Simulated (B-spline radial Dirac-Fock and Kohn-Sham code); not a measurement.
Fermium in charge state +3 (Fm³⁺), configuration [Rn] 5f11, inside a Watson sphere of charge −3 and radius 2.4 Å that stands in for a crystal. The calculation used Dirac–Fock ΔSCF energies in intermediate coupling of the two holes, Coulomb rates, valence shells as spectators (a radial B-spline solver).

Before looking at the plot, say what to expect. Its caption: The Auger multiplet of an L2 hole with both final holes in M23, lines labelled by the leading pair of holes and J, broadened by 50 eV full width. Kinetic energies count from the vacuum level; very weak lines are left out. Lines are named by their largest jj component, which in light atoms can differ from the customary names.

The strongest line is L2-M2M3 J=2 at 14.316 keV (47 % of the multiplet), followed by L2-M2M2 J=0 at 12.929 keV (30 %), L2-M2M3 J=1 at 14.329 keV (22 %), L2-M3M3 J=0 at 15.674 keV (0.51 %). The lines shown span 12.93 keV to 15.67 keV.

The computed plot:

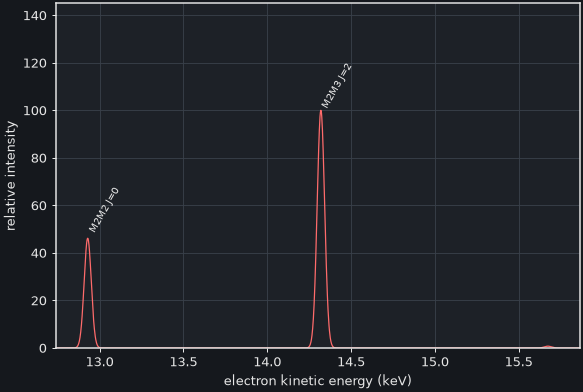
